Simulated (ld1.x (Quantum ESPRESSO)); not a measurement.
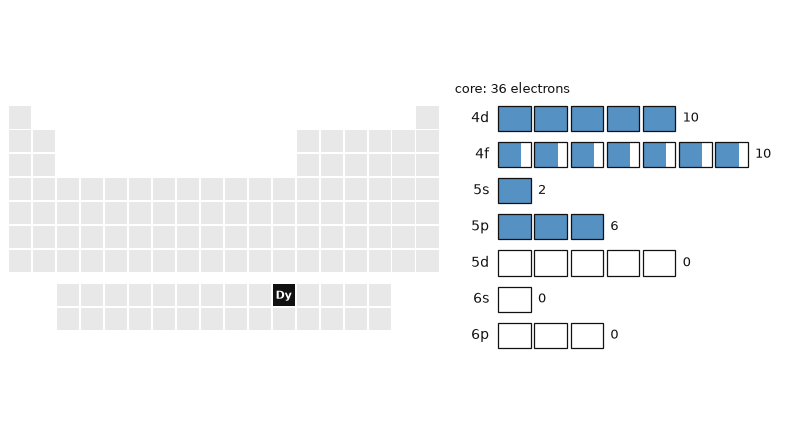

Left, the place of dysprosium in the periodic table; right, the valence shells of the reference configuration: a box for each of the 2l + 1 orbitals, shaded by the share of the shell that is filled, with the electron count at the right.

Pseudopotential generation for Dy (part 1 of 2)

System: dysprosium (Dy, Z = 66), core [Kr], reference valence 4d10 4f10 5s2 5p6 5d0 6s0 6p0 (an ion of charge +2), valence charge 30.
Method: PAW potential, PBE, scalar-relativistic, made with ld1.x (Quantum ESPRESSO) 7.5.

**The input**
```
 &input
   title='Dy', zed=66., rel=1, dft='PBE', iswitch=3,
   config='[Xe] 4f10 5d0 6s0 6p0',
   nld=4, rlderiv=2.60, eminld=-14.0, emaxld=5.0, deld=0.04
 /
 &inputp
   pseudotype=3, lpaw=.true., tm=.true., lloc=-2, rcloc=1.20,
   nlcc=.true., new_core_ps=.true., rcore=0.50,
   which_augfun='BESSEL', rmatch_augfun=0.65,
   file_pseudopw='Dy.UPF', file_wfcaegen='ae.wfc', file_wfcncgen='nc.wfc', file_beta='beta', file_chi='chi', file_wfcusgen='us.wfc'
 /
8
5S  1  0   2.00   0.00  1.70  2.10  0.0
6S  2  0   0.00   0.00  1.70  2.10  0.0
5P  2  1   6.00   0.00  2.10  2.40  0.0
6P  3  1   0.00   0.00  2.10  2.40  0.0
4D  3  2  10.00   0.00  0.90  1.10  0.0
5D  4  2   0.00   0.00  0.90  1.10  0.0
4F  4  3  10.00   0.00  1.05  1.40  0.0
4F  4  3   0.00  -0.70  1.05  1.40  0.0
 &test
   configts(1)='4d10 4f10 5s2 5p6 5d0 6s0 6p0'
 /
```

**Input of the test run**
```
 &input
   title='Dy', zed=66., rel=1, dft='PBE', iswitch=2,
   config='[Xe] 4f10 5d0 6s0 6p0'
 /
 &test
   file_pseudo='Dy.UPF', nconf=8,
   configts(1)='4d10 4f10 5s2 5p6 5d0 6s0 6p0',
   configts(2)='4d10 4f10 5s2 5p6 5d0 6s2 6p0',
   configts(3)='4d10 4f10 5s2 5p6 5d0 6s1 6p0',
   configts(4)='4d10 4f9 5s2 5p6 5d0 6s0 6p0',
   configts(5)='4d10 4f10 5s2 5p6 5d0 6s1 6p1',
   configts(6)='4d10 4f10 5s2 5p6 5d0 6s1.5 6p0',
   configts(7)='4d10 4f10 5s2 5p6 5d0 6s0 6p2',
   configts(8)='4d10 4f9 5s2 5p6 5d1 6s1 6p0'
 /
```

Hardware: 1 CPU thread, shared host.

Launched with:
```bash
ld1.x < Dy.in > Dy.out
```

**Output**
```
     Program LD1 v.7.5
     --------------------------- All-electron run ----------------------------

     Dy
     scalar relativistic calculation

     atomic number is 66.00
     dft =PBE   lsd =0 sic =0 latt =0  beta=0.20 tr2=1.0E-14
     Exchange-correlation= PBE
                           (   1   4   3   4   0   0   0)
     mesh =1265 r(mesh) = 100.51885 a.u. xmin = -7.00 dx = 0.01250
     1 Ry =  13.60569312 eV, c = 137.03599908

     n l     nl                  e(Ry)          e(Ha)          e(eV)
     1 0     1S 1( 2.00)     -3945.1807     -1972.5903    -53676.9174
     2 0     2S 1( 2.00)      -657.8147      -328.9073     -8950.0246
     2 1     2P 1( 6.00)      -583.7375      -291.8687     -7942.1529
     3 0     3S 1( 2.00)      -147.2146       -73.6073     -2002.9567
     3 1     3P 1( 6.00)      -124.4781       -62.2391     -1693.6115
     4 0     4S 1( 2.00)       -29.9382       -14.9691      -407.3294
     4 1     4P 1( 6.00)       -22.4559       -11.2280      -305.5286
     3 2     3D 1(10.00)       -95.2628       -47.6314     -1296.1158
     5 0     5S 1( 2.00)        -4.6329        -2.3164       -63.0338
     5 1     5P 1( 6.00)        -2.8951        -1.4475       -39.3892
     4 2     4D 1(10.00)       -12.2715        -6.1357      -166.9617
     4 3     4F 1(10.00)        -1.2551        -0.6275       -17.0759
     5 2     5D 1( 0.00)        -0.9965        -0.4982       -13.5578
     6 0     6S 1( 0.00)        -1.0669        -0.5334       -14.5157
     6 1     6P 1( 0.00)        -0.7450        -0.3725       -10.1367

     final scf error:  3.6E-15 reached in  31 iterations

     Etot =  -24313.202567 Ry,  -12156.601283 Ha, -330797.972961 eV

     Ekin =   26233.401952 Ry,   13116.700976 Ha,  356923.616526 eV
     Encl =  -59437.043788 Ry,  -29718.521894 Ha, -808682.177915 eV
     Eh   =    9415.858249 Ry,    4707.929124 Ha,  128109.277822 eV
     Exc  =    -525.418979 Ry,    -262.709490 Ha,   -7148.689394 eV

     normalization and overlap integrals

     s(1S/1S) =  1.000000  <r> =   0.0211  <r2> =    0.0006  r(max) =   0.0134
     s(2S/2S) =  1.000000  <r> =   0.0898  <r2> =    0.0095  r(max) =   0.0760
     s(2P/2P) =  1.000000  <r> =   0.0795  <r2> =    0.0077  r(max) =   0.0614
     s(3S/3S) =  1.000000  <r> =   0.2345  <r2> =    0.0628  r(max) =   0.2145
     s(3P/3P) =  1.000000  <r> =   0.2334  <r2> =    0.0631  r(max) =   0.2118
     s(4S/4S) =  1.000000  <r> =   0.5299  <r2> =    0.3170  r(max) =   0.4955
     s(4P/4P) =  1.000000  <r> =   0.5617  <r2> =    0.3589  r(max) =   0.5145
     s(3D/3D) =  1.000000  <r> =   0.2121  <r2> =    0.0528  r(max) =   0.1734
     s(5S/5S) =  1.000000  <r> =   1.2998  <r2> =    1.9023  r(max) =   1.1593
     s(5P/5P) =  1.000000  <r> =   1.5346  <r2> =    2.6769  r(max) =   1.3302
     s(4D/4D) =  1.000000  <r> =   0.6099  <r2> =    0.4320  r(max) =   0.5341
     s(4F/4F) =  1.000000  <r> =   0.8670  <r2> =    1.0226  r(max) =   0.5408
     s(5D/5D) =  1.000000  <r> =   2.4694  <r2> =    7.1589  r(max) =   1.9355
     s(6S/6S) =  1.000000  <r> =   3.3823  <r2> =   12.7777  r(max) =   3.0354
     s(6P/6P) =  1.000000  <r> =   4.1621  <r2> =   19.4002  r(max) =   3.7541

     ------------------------ End of All-electron run ------------------------

     --------------------- Generating PAW atomic setup --------------------

      Generating local potential from pseudized AE potential:
      Matching radius rcloc =   1.2000
      Enforcing V''(0)=0 (lloc=-2)

      Local pseudo, rcloc= 1.204 Estimated cut-off energy=    21.80 Ry

      Computing core charge for nlcc:

       r > 0.50 : true rho core
      Core charge pseudized with two Bessel functions
      Integrated core pseudo-charge :  11.63
      Wfc-us  5S rcutus= 2.086  Estimated cut-off energy=    12.66 Ry
      Wfc-us  6S rcutus= 2.086  Estimated cut-off energy=    25.63 Ry
      Wfc-us  5P rcutus= 2.424  Estimated cut-off energy=    14.52 Ry
      Wfc-us  6P rcutus= 2.424  Estimated cut-off energy=    27.11 Ry
      Wfc-us  4D rcutus= 1.089  Estimated cut-off energy=   104.18 Ry
      Wfc-us  5D rcutus= 1.089  Estimated cut-off energy=    83.63 Ry
      Wfc-us  4F rcutus= 1.398  Estimated cut-off energy=    81.30 Ry
      Wfc-us  4F rcutus= 1.398  Estimated cut-off energy=    91.95 Ry

     Required augmentation: BESSEL   radius:    0.650000
     Suggested rho cutoff for augmentation: 363.27 Ry

     Estimated PAW energy =-1367.769038 Ryd

     The PAW screened D coefficients
    11.08772     6.48683     0.00000     0.00000     0.00000     0.00000
     0.00000     0.00000
     6.48683     3.58269     0.00000     0.00000     0.00000     0.00000
     0.00000     0.00000
     0.00000     0.00000     1.11313     2.03752     0.00000     0.00000
     0.00000     0.00000
     0.00000     0.00000     2.03752     1.64192     0.00000     0.00000
     0.00000     0.00000
     0.00000     0.00000     0.00000     0.00000   -14.36597    -1.37221
     0.00000     0.00000
     0.00000     0.00000     0.00000     0.00000    -1.37221     0.04630
     0.00000     0.00000
     0.00000     0.00000     0.00000     0.00000     0.00000     0.00000
    -2.69276    -1.39219
     0.00000     0.00000     0.00000     0.00000     0.00000     0.00000
    -1.39219    -0.71335

     The PAW descreened D coefficients (US)
   -14.26219   -10.35717     0.00000     0.00000     0.00000     0.00000
     0.00000     0.00000
   -10.35717    -6.53717     0.00000     0.00000     0.00000     0.00000
     0.00000     0.00000
     0.00000     0.00000     7.33566    -9.17459     0.00000     0.00000
     0.00000     0.00000
     0.00000     0.00000    -9.17459   -10.89364     0.00000     0.00000
     0.00000     0.00000
     0.00000     0.00000     0.00000     0.00000     6.43527     3.42472
     0.00000     0.00000
     0.00000     0.00000     0.00000     0.00000     3.42472     0.84102
     0.00000     0.00000
     0.00000     0.00000     0.00000     0.00000     0.00000     0.00000
    21.87529    12.49039
     0.00000     0.00000     0.00000     0.00000     0.00000     0.00000
    12.49039     7.13963

     ------------------- End of pseudopotential generation -------------------

     --------------------------- All-electron run ----------------------------

     Dy
     scalar relativistic calculation

     atomic number is 66.00
     dft = SLA  PW   PBX  PBC   lsd =0 sic =0 latt =0  beta=0.20 tr2=1.0E-14
     Exchange-correlation=  SLA  PW   PBX  PBC
                           (   1   4   3   4   0   0   0)
     mesh =1265 r(mesh) = 100.51885 a.u. xmin = -7.00 dx = 0.01250
     1 Ry =  13.60569312 eV, c = 137.03599908

     n l     nl                  e(Ry)          e(Ha)          e(eV)
     1 0     1S 1( 2.00)     -3945.1807     -1972.5903    -53676.9174
     2 0     2S 1( 2.00)      -657.8147      -328.9073     -8950.0246
     2 1     2P 1( 6.00)      -583.7375      -291.8687     -7942.1529
     3 0     3S 1( 2.00)      -147.2146       -73.6073     -2002.9567
     3 1     3P 1( 6.00)      -124.4781       -62.2391     -1693.6115
     4 0     4S 1( 2.00)       -29.9382       -14.9691      -407.3294
     4 1     4P 1( 6.00)       -22.4559       -11.2280      -305.5286
     3 2     3D 1(10.00)       -95.2628       -47.6314     -1296.1158
     5 0     5S 1( 2.00)        -4.6329        -2.3164       -63.0338
     5 1     5P 1( 6.00)        -2.8951        -1.4475       -39.3892
     4 2     4D 1(10.00)       -12.2715        -6.1357      -166.9617
     4 3     4F 1(10.00)        -1.2551        -0.6275       -17.0759
     5 2     5D 1( 0.00)        -0.9965        -0.4982       -13.5578
     6 0     6S 1( 0.00)        -1.0669        -0.5334       -14.5157
     6 1     6P 1( 0.00)        -0.7450        -0.3725       -10.1367

     final scf error:  3.6E-15 reached in  31 iterations

     Etot =  -24313.202567 Ry,  -12156.601283 Ha, -330797.972961 eV

     Ekin =   26233.401952 Ry,   13116.700976 Ha,  356923.616526 eV
     Encl =  -59437.043788 Ry,  -29718.521894 Ha, -808682.177915 eV
     Eh   =    9415.858249 Ry,    4707.929124 Ha,  128109.277822 eV
     Exc  =    -525.418979 Ry,    -262.709490 Ha,   -7148.689394 eV

     normalization and overlap integrals

     s(1S/1S) =  1.000000  <r> =   0.0211  <r2> =    0.0006  r(max) =   0.0134
     s(2S/2S) =  1.000000  <r> =   0.0898  <r2> =    0.0095  r(max) =   0.0760
     s(2P/2P) =  1.000000  <r> =   0.0795  <r2> =    0.0077  r(max) =   0.0614
     s(3S/3S) =  1.000000  <r> =   0.2345  <r2> =    0.0628  r(max) =   0.2145
     s(3P/3P) =  1.000000  <r> =   0.2334  <r2> =    0.0631  r(max) =   0.2118
     s(4S/4S) =  1.000000  <r> =   0.5299  <r2> =    0.3170  r(max) =   0.4955
     s(4P/4P) =  1.000000  <r> =   0.5617  <r2> =    0.3589  r(max) =   0.5145
     s(3D/3D) =  1.000000  <r> =   0.2121  <r2> =    0.0528  r(max) =   0.1734
     s(5S/5S) =  1.000000  <r> =   1.2998  <r2> =    1.9023  r(max) =   1.1593
     s(5P/5P) =  1.000000  <r> =   1.5346  <r2> =    2.6769  r(max) =   1.3302
     s(4D/4D) =  1.000000  <r> =   0.6099  <r2> =    0.4320  r(max) =   0.5341
     s(4F/4F) =  1.000000  <r> =   0.8670  <r2> =    1.0226  r(max) =   0.5408
     s(5D/5D) =  1.000000  <r> =   2.4694  <r2> =    7.1589  r(max) =   1.9355
     s(6S/6S) =  1.000000  <r> =   3.3823  <r2> =   12.7777  r(max) =   3.0354
     s(6P/6P) =  1.000000  <r> =   4.1621  <r2> =   19.4002  r(max) =   3.7541

     ------------------------ End of All-electron run ------------------------

     Computing logarithmic derivative in   2.59637
     Computing logarithmic derivative in   2.59637
     Computing the partial wave expansion
     R is outside the sphere for l=    0 j= 0.00
     R is outside the sphere for l=    0 j= 0.00
     R is outside the sphere for l=    1 j= 0.00
     R is outside the sphere for l=    1 j= 0.00
     R is outside the sphere for l=    2 j= 0.00
     R is outside the sphere for l=    2 j= 0.00
     R is outside the sphere for l=    3 j= 0.00
     R is outside the sphere for l=    3 j= 0.00

     ---------------------- Testing the pseudopotential ----------------------

     Dy
     scalar relativistic calculation

     atomic number is 66.00   valence charge is 30.00
     dft = SLA  PW   PBX  PBC   lsd =0 sic =0 latt =0  beta=0.20 tr2=1.0E-14
     mesh =1265 r(mesh) = 100.51885 xmin = -7.00 dx = 0.01250

     n l     nl             e AE (Ry)        e PS (Ry)    De AE-PS (Ry)
     3 2     4D   1(10.00)      -12.27146      -12.27146        0.00000
     4 3     4F   1(10.00)       -1.25505       -1.25506        0.00001
     1 0     5S   1( 2.00)       -4.63290       -4.63290        0.00000
     2 1     5P   1( 6.00)       -2.89505       -2.89506        0.00000
     4 2     5D   1( 0.00)       -0.99648       -0.99643       -0.00005
     2 0     6S   1( 0.00)       -1.06688       -1.06688        0.00000
     3 1     6P   1( 0.00)       -0.74504       -0.74506        0.00002

     eps = 1.1E-15  iter =  9

     Etot =  -24313.202567 Ry,  -12156.601283 Ha, -330797.972961 eV
     Etotps = -1367.769022 Ry,    -683.884511 Ha,  -18609.445570 eV

     Ekin =    1317.449277 Ry,     658.724639 Ha,   17924.810573 eV
     Encl =   -2944.856084 Ry,   -1472.428042 Ha,  -40066.808173 eV
     Ehrt =     785.056760 Ry,     392.528380 Ha,   10681.241362 eV
     Ecxc =    -525.418975 Ry,    -262.709487 Ha,   -7148.689333 eV
     (Ecc =     -36.503762 Ry,     -18.251881 Ha,    -496.658981 eV)

     ---------------------- End of pseudopotential test ----------------------
```

**Output of the test run (extracts)**
```
     ---------------------- Testing the pseudopotential ----------------------

     Dy
     scalar relativistic calculation

     atomic number is 66.00   valence charge is 30.00
     dft =SLA  PW   PBX  PBC   lsd =0 sic =0 latt =0  beta=0.20 tr2=1.0E-14
     mesh =1265 r(mesh) = 100.51885 xmin = -7.00 dx = 0.01250

     n l     nl             e AE (Ry)        e PS (Ry)    De AE-PS (Ry)
     3 2     4D   1(10.00)      -12.27146      -12.27146        0.00000
     4 3     4F   1(10.00)       -1.25505       -1.25506        0.00001
     1 0     5S   1( 2.00)       -4.63290       -4.63290        0.00000
     2 1     5P   1( 6.00)       -2.89505       -2.89506        0.00000
     4 2     5D   1( 0.00)       -0.99648       -0.99643       -0.00005
     2 0     6S   1( 0.00)       -1.06688       -1.06688        0.00000
     3 1     6P   1( 0.00)       -0.74504       -0.74506        0.00002

     eps = 1.1E-15  iter =  9

     Etot =  -24313.202567 Ry,  -12156.601283 Ha, -330797.972961 eV
     Etotps = -1367.769022 Ry,    -683.884511 Ha,  -18609.445570 eV

     Ekin =    1317.449277 Ry,     658.724639 Ha,   17924.810573 eV
     Encl =   -2944.856084 Ry,   -1472.428042 Ha,  -40066.808173 eV
     Ehrt =     785.056760 Ry,     392.528380 Ha,   10681.241362 eV
     Ecxc =    -525.418975 Ry,    -262.709487 Ha,   -7148.689333 eV
     (Ecc =     -36.503762 Ry,     -18.251881 Ha,    -496.658981 eV)

     ---------------------- End of pseudopotential test ----------------------
```

(Continued in part 2.) Outcome of the run: generated, but the overlap operator is not positive, so unusable.

Time and hardware: the calculation behind this took 2.7 s on one thread (processor not recorded).
